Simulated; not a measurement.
# Stretching a chain: linear Y chain

Runs of a linear Y chain, by PBE; each point is a run of its own.

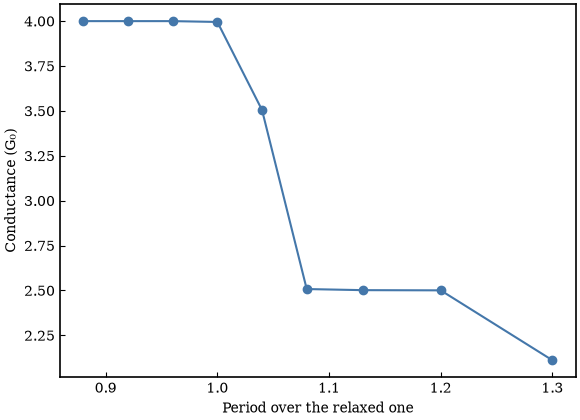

At the relaxed period the conductance is 4.00 G₀; squeezed to 0.88 of it the chain has 4.00 and drawn out to 1.30 it has 2.11. The sizes of the chain's magnetic moments add up to 0.0 μB a cell at 0.88 and 1.4 at 1.3. They change most between 1.04 and 1.08, from 0.4 to 1.7 μB, where the conductance goes from 3.50 to 2.51 G₀; runs started from other moments may change elsewhere. The atoms stay evenly spaced along the axis here, where a real chain might bend, pair up or break. The values count the open channels of a perfect chain, without contacts. Thermal smearing or an odd number of channels over both spins keeps some of them from being whole numbers.

Values given without a source come from calculations.

Wall times in the study that this comes from, which may hold more runs than are used here (SCF and transmission, PBE, spin-polarised, Y, 1 atom, cutoff 420 eV), all on 8 threads of Arm Neoverse V1, shared host:

| k-mesh | wall time |
| --- | --- |
| 1×1×31 | 66 s |
| 1×1×29 | 68 s |
| 1×1×28 | 59 s |
| 1×1×27 | 65 s |
| 1×1×26 | 60 s |
| 1×1×25 | 78 s |
| 1×1×24 | 74 s |
| 1×1×23 | 72 s |
| 1×1×21 | 68 s |
